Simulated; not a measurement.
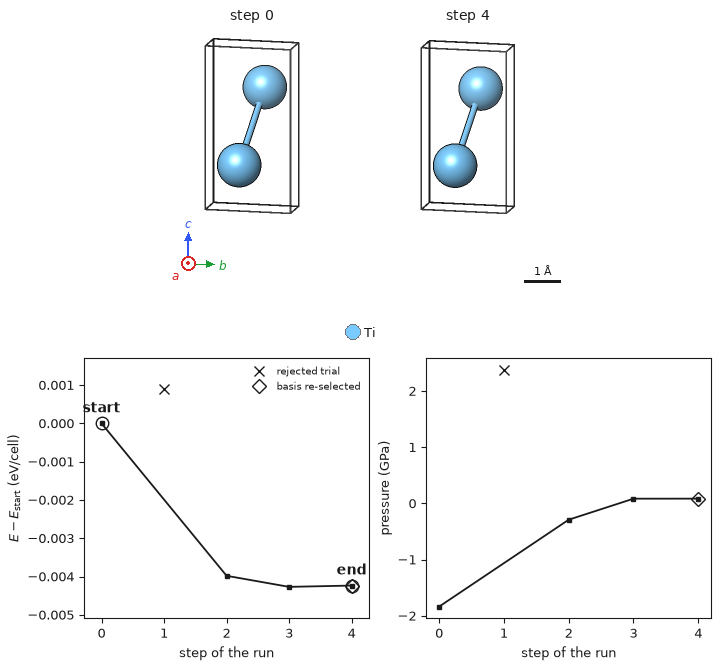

First and last geometry of a relaxation of crystalline Ti (built on the hcp type) (coarse preliminary run), with the history of the run. Style: ball-and-stick. Shown: the cell of the calculation, from a free direction.

These are results of an electronic-structure code, DFT PBE, scalar-relativistic, plane waves, PAW, not measurements. Set-up: plane-wave cutoff 600 eV; k-point mesh 8 × 8 × 4; occupations gaussian; smearing width 0.05 eV; no spin polarisation; cell and atoms relaxed; force threshold 0.03 eV/Å; at most 60 steps.

### Did the run converge, and what did it change?

It converged. No atom moves by more than 0.005 Å relative to the cell. The volume changes by −1.8 %, with a = b 2.950 → 2.941 Å (−0.3 %), c 4.685 → 4.628 Å (−1.2 %). Among the contacts that change: Ti–Ti 2.896 → 2.870 Å, Ti–Ti 2.950 → 2.941 Å. The space group stays P6_3/mmc (No. 194). Over 2 accepted moves (4 points after the start) the energy falls by 4.2 meV per cell of the calculation. All forces vanish by symmetry, so only the cell relaxes. Pressure: −1.84 GPa at the start and 0.08 GPa at the end. The line search rejected the trial step at point 1 of the run. At 1 point the geometry stayed and the basis and grid were re-selected for the new cell (energy shift of less than 0.05 meV per cell of the calculation at most each time).

Timing: a run of the PBE cell relaxation behind this (2 atoms in its input) took 15 s (wall time) on 2 threads (processor not recorded). The program was a development build.
